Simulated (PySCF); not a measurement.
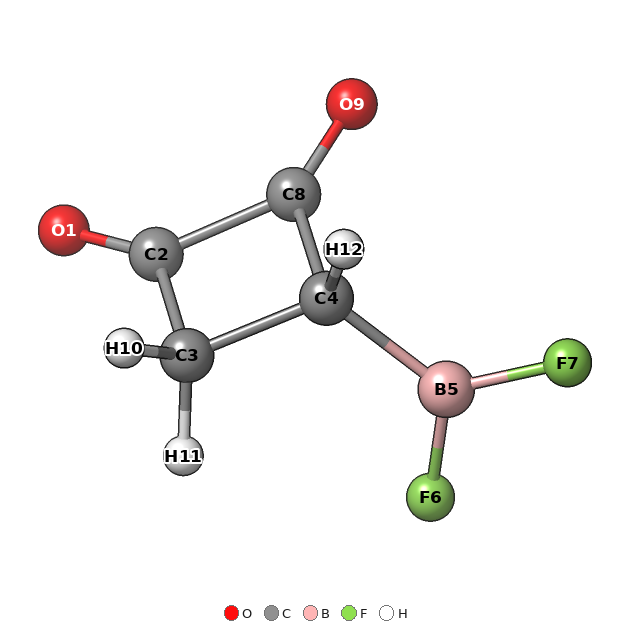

The computed structure is the end point of a GFN2-xTB optimisation. No frequency run is at hand to confirm it as a minimum. Method: B3LYP/pcJ-1 indirect spin-spin coupling, non-relativistic, gas phase (PySCF 2.14.0). Isotopes: 11B, 13C, 19F, 1H, 17O.

Give the spin–spin coupling constants of these pairs, with the number of bonds between them: C4/B5, B5/F7, B5/F6, C3/B5, C4/F7, B5/C8, B5/H12, C2/B5, B5/H11, B5/H10, B5/O9.

```
   pair  bonds apart  J (Hz)
 C4, B5            1    83.6
 B5, F7            1  −125.1
 B5, F6            1  −126.3
 C3, B5            2    −1.1
 C4, F7            2    26.8
 B5, C8            2    −2.6
B5, H12            2   −11.4
 C2, B5            3     3.7
B5, H11            3     8.6
B5, H10            3     5.8
 B5, O9            3    −1.5
```

Density functionals are unreliable for couplings to fluorine, so those rows may be far off.

The geometry is semi-empirical. Around B such bond lengths and angles can be off by a tenth of an ångström or more and by several degrees, and values that hang on the shape move with them.

The B3LYP/pcJ-1 indirect spin-spin coupling run behind this (12 atoms in its input) took 64 s (wall time) on one thread of Arm Neoverse V1, with a peak memory of 1 GiB. The host was shared with other jobs.
